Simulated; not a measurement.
# Single-point calculation, with input and output: HfO₂

- system: HfO₂ (Fm-3m, 3 atoms in the cell)
- method: DFT, PBE, plane waves, PAW, no spin polarisation

The structure was built on a prototype by a generator; it need not be a known phase.

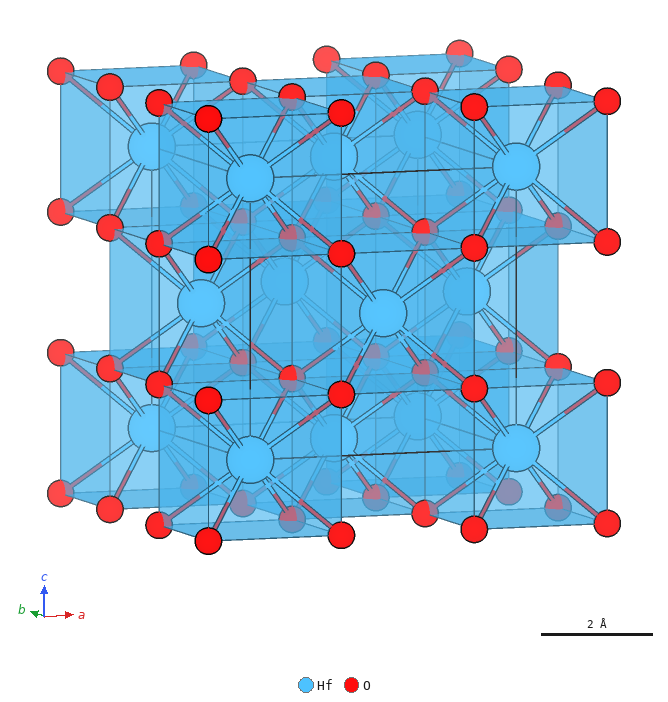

*The input geometry (polyhedral view of the cell 4 times as large as that of the calculation, set on its symmetry axes, seen slightly off an axis; polyhedra are completed across the faces of the cell).*

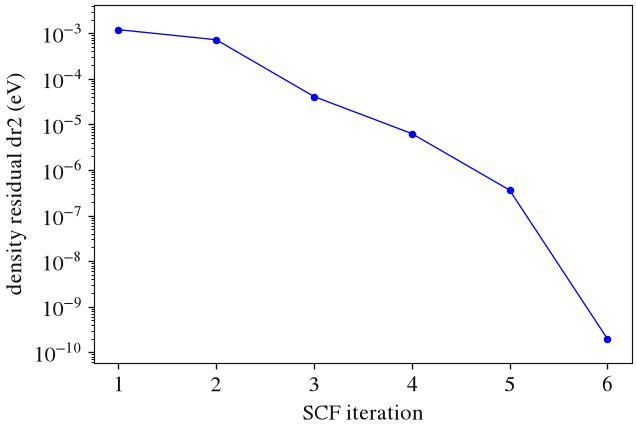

*Convergence of the self-consistent field: density residual dr2 against the SCF iteration.*

The residual falls at every step.

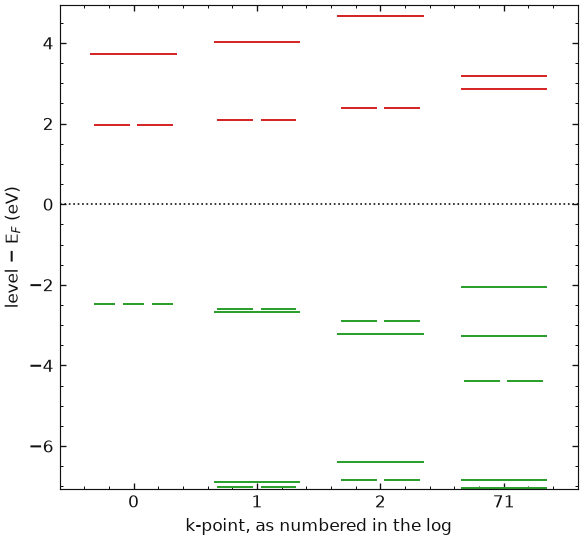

*Kohn–Sham levels near the Fermi level (dotted) at the few k-points that the log prints; levels within 0.02 eV of each other stand side by side.*

Among these points the highest filled and lowest empty levels are 4.02 eV apart; the gap on the full mesh, 3.72 eV, has an edge at a point that isn't printed.

The input that produced these results follows, with the program's output.

## Input file
```yaml
crystal:
  lattice:
    - [0.0, 2.5575019374, 2.5575019374]
    - [2.5575019374, 0.0, 2.5575019374]
    - [2.5575019374, 2.5575019374, 0.0]
  atoms:
    - { symbol: Hf, position: [0.0, 0.0, 0.0] }
    - { symbol: O, position: [0.25, 0.25, 0.25] }
    - { symbol: O, position: [0.75, 0.75, 0.75] }
basis:
  ecutwfc: 420
  ecutrho_ratio: 4
kpoints:
  mp_grid: { grid: [12, 12, 12] }
hamiltonian:
  xc: pbe
scf:
  occupations: { method: gaussian, width: 0.05 }
  algorithm: direct_min
output:
  forces: true
  stress: true
```

Command:
```bash
dft run input.yaml --threads 4 --pin off --max-ram 9216MiB --backend cpu --events-out ev --progress --plain --runs-dir out
```

## Log
```
Engine: dft, x86_64-unknown-linux-gnu
Pseudopotentials: kind: paw
Pseudopotential: Hf, paw, valence charge 26, recommended cutoff 420 eV (normal), Hf.paw
Pseudopotential: O, paw, valence charge 6, recommended cutoff 420 eV (normal), O.paw
Functional definition: PBE
  parameter kappa = 0.804
  parameter beta = 0.06672455060314922
  exchange = pbe_x(kappa = kappa, mu = beta*pi^2/3)
  correlation = pbe_c(beta = beta)
Crystal: 3 atoms, lattice volume = 33.456 Å³
Basis set: ecut = 420 eV, 645 PW (Γ), exchange–correlation on 50×50×50 points (8 copies of the dense FFT grid, shifted against one another)
Bands: 23, of which v1, the nominal top of the filled ones, is band 19 counted from 1 (18 counted from 0)
Symmetry: 48 space group operations
Space group: Fm-3m (ITA 225), of the structure as read, at distance tolerance 3.2e-5 Å
k-points: 72 of 1728
Non-local potential: Hf, projectors of the file, l = 0: 3, l = 1: 2, l = 2: 2, l = 3: 3
Non-local potential: O, projectors of the file, l = 0: 2, l = 1: 2, l = 2: 1
PAW form: soft (Blöchl's): semilocal exchange-correlation on the pseudo side does not see the compensation charge
PAW one-centre angular grid: Hf, 590 points (default); XC on 64 Gauss nodes
PAW one-centre angular grid: O, 110 points (default); XC on 64 Gauss nodes
Initial density: superposition of atomic densities (neutral atoms: chi_scale 0, normalization atom), corrected by the library's trained network
Initial wavefunctions: pseudopotential atomic-orbital guess
Functional: x = pbe(κ = 0.804, μ = 0.2195149727645171), c = pbe(β = 0.06672455060314922)
SCF iter   1: F=—  HF=-16861.406027 eV  |F-HF|=—  |Δ(HF+E_count)|=         —  Δρ=2.26e-3  dr2=1.20e-3  ethr=1.77e-3  ⟨swp⟩=5.8  Hψ=6252  notcnv=0
preconditioner: auto → none  [insulator: Δε(μ)=3.739 eV  Ē_g=18.148 eV  σ=0.050 eV  W_gap=1.00  n_scr=14 (ndim 8)  ℏωp=38.5 eV  f_vac=0.066  D(μ)=0.00/eV (n_scr^D=0)  ε∞_Penn≈5.5]
SCF iter   2: F=—  HF=-16861.407844 eV  |F-HF|=—  |Δ(HF+E_count)|=   1.82e-3  Δρ=1.68e-3  dr2=7.22e-4  ethr=3.15e-6  ⟨swp⟩=4.4  Hψ=5612  notcnv=0
iter 3 solved again at ethr=9.19e-8 eV; its pass at ethr=1.90e-6 eV (dr2=3.49e-5 eV) is discarded
SCF iter   3: F=—  HF=-16861.407685 eV  |F-HF|=—  |Δ(HF+E_count)|=   1.59e-4  Δρ=4.27e-4  dr2=4.10e-5  ethr=9.19e-8  ⟨swp⟩=3.7  Hψ=7131  notcnv=0
eigensolver tolerance schedule calibrated: the retry pair's looser diagonalisation under-reported the residual by θ = 0.15 (0.11/decade); ethr = c·dr2/N_el runs at the constant in force after the calibration composes with the one it found (an armed cap, an earlier calibration), c = 7.8e-2
SCF iter   4: F=—  HF=-16861.407639 eV  |F-HF|=—  |Δ(HF+E_count)|=   4.56e-5  Δρ=1.58e-4  dr2=6.31e-6  ethr=8.41e-8  ⟨swp⟩=3.3  Hψ=3949  notcnv=0  defer=1
SCF iter   5: F=—  HF=-16861.407637 eV  |F-HF|=—  |Δ(HF+E_count)|=   2.46e-6  Δρ=3.65e-5  dr2=3.64e-7  ethr=1.29e-8  ⟨swp⟩=3.0  Hψ=3396  notcnv=0
SCF iter   6: F=-16861.407637 eV  HF=-16861.407637 eV  |F-HF|=3.47e-9  |Δ(HF+E_count)|=   6.18e-8  Δρ=9.53e-7  dr2=2.00e-10  ethr=7.46e-10  ⟨swp⟩=3.9  Hψ=3544  notcnv=0
SCF 1 converged in 6 iterations: F = -16861.407637 eV  dr2 = 2.00e-10
  Residual-converged pass: ⟨swp⟩=3.9  Hψ=4521  notcnv=0  max |occ|·‖R‖ = 6.5e-6 eV (tolerance 6.7e-6 eV)  dr2=2.54e-10  dr2_onsite=3.42e-9  max |Δocc| = 0.0e0
  greatest PAW one-centre occupation: 0.999 electrons in one spin orbital (limit 2), on the Hf atom at site 0 (counted from 0), in its partial waves of l = 3
SCF converged after 6 iterations
Stability not checked: this state was not tested for a lower state beside it, because a direct minimisation reached the state, and no test of it is asked (direct_minimisation; see scf.lower_state_search)
Free energy (F): -16861.407637 eV
Harris-Foulkes:  -16861.407637 eV  (|F-HF|=3.47e-9)
Internal energy: -16861.407637 eV  (E = F + TS)
E sigma→0 (E₀):  -16861.407637 eV
Fermi energy:    17.385076 eV
--- Per-component energies (eV) ---
  E_band       = 31.853540
  E_kinetic    = 769.822032
  E_local      = -5811.763021  (includes V_loc(G=0)·N_el)
  E_nonlocal   = -1147.580828
  E_hartree    = 2659.725957
  E_xc         = -447.324331
  E_vxc        = -454.249925  (∫ρ·V_xc dr)
  E_paw        = -7242.189515  (= ΣΔE_a)
  E_vpaw       = 1356.167539  (= ΣTr[D̂ρ^β])
  E_aug_tail   = 0.004955  (compensation charges beyond the density's cutoff)
  E_ewald      = -5642.102885
  E_smearing   = -0.000000  (= −TS)
  E_closure    = -0.000000  (closes the sum)
  Σ components = -16861.407637   (vs F -16861.407637, Δ=0.00e0)
--- Forces (eV/Å), atoms counted from 1 ---
  atom   1  Hf    -0.00000000     0.00000000     0.00000000
  atom   2  O     -0.00000000    -0.00000000    -0.00000000
  atom   3  O     -0.00000000    -0.00000000    -0.00000000
  max |Σ_I F_I| component: 5.20e-18 eV/Å
--- Stress (GPa, compression-positive) ---
       -2.459890       0.000000       0.000000
        0.000000      -2.459890      -0.000000
       -0.000000       0.000000      -2.459890
  P = ⅓ Tr σ = -2.4599 GPa (-24.599 kbar)
--- Band table (eV; the first three rows and the last of 72) ---
  k-point 0: bands = ["-45.6329", "-14.1575", "-14.1575", "-14.1575", "-3.0841", "-0.3480", "4.4659", "4.4659", "4.4659", "4.5272", "4.5272", "4.5272", "4.7221", "10.2960", "10.2960", "10.2960", "14.9190", "14.9190", "14.9190", "19.3477", "19.3477", "21.1024", "25.6339"]
  k-point 1: bands = ["-45.6321", "-14.1855", "-14.1606", "-14.1606", "-2.9957", "-0.4104", "4.4672", "4.4672", "4.4675", "4.5248", "4.5248", "4.5273", "4.7021", "10.3638", "10.3638", "10.4841", "14.7007", "14.7876", "14.7876", "19.4805", "19.4805", "21.3997", "25.3057"]
  k-point 2: bands = ["-45.6299", "-14.2605", "-14.1689", "-14.1689", "-2.7544", "-0.5708", "4.4707", "4.4707", "4.4726", "4.5188", "4.5188", "4.5274", "4.6553", "10.5509", "10.5509", "10.9875", "14.1721", "14.4751", "14.4751", "19.7737", "19.7737", "22.0535", "24.6429"]
  k-point 71: bands = ["-45.6168", "-14.4234", "-14.4234", "-14.2712", "-1.2474", "-1.2474", "4.4919", "4.4925", "4.4949", "4.4985", "4.4985", "4.5178", "4.5178", "10.3371", "10.5523", "12.9923", "12.9923", "14.1269", "15.3237", "20.2410", "20.5642", "22.3829", "22.3829"]
```

## Summary

```tsv
quantity	value
outcome	converged
space group (tolerance 0.01 Å)	Fm-3m (225)
electrons treated	38
free energy	−16861.4076 eV
Fermi energy	17.385 eV
gap on the k-point mesh	3.72 eV
pressure	−2.46 GPa
largest force (length of the vector)	under 0.001 eV/Å
hardware	4 threads of Intel Xeon (Sapphire Rapids), 64 GiB of memory available, shared host
wall time	2.2 s (CPU time 7.3 s)
peak memory	0.5 GiB
```

## Notes

Settings chosen away from the usual ones: scf.algorithm = "direct_min". Spin–orbit coupling is left out, which matters for Hf.
